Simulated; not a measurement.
System: the neutral fermium atom, configuration [Rn] 5f12 7s2 (high spin). Method: scalar-relativistic Kohn-Sham, PBEsol, spin-polarised, spherical densities, finite nucleus; computed with the in-house radial solver.

Wanted: the radial probability densities P² of 5f up, 7s up and 6p up, each times its occupation.

5f up: outer maximum at 0.825 bohr, ⟨r⟩ = 1.12 bohr, 1 node, eigenvalue −5.56 eV; 6p up: outer maximum at 1.39 bohr, ⟨r⟩ = 1.61 bohr, 4 nodes, eigenvalue −25.3 eV; 7s up: outer maximum at 3.18 bohr, ⟨r⟩ = 3.82 bohr, 6 nodes, eigenvalue −4.10 eV.

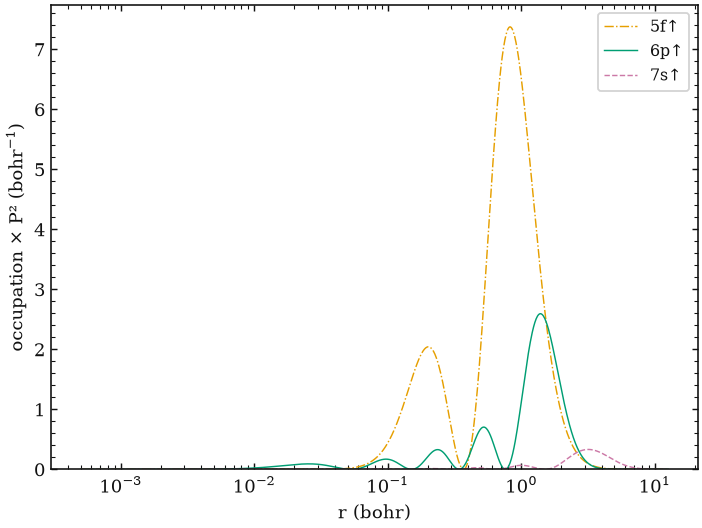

Timing: the run behind this took 0.48 s on one thread (processor not recorded).
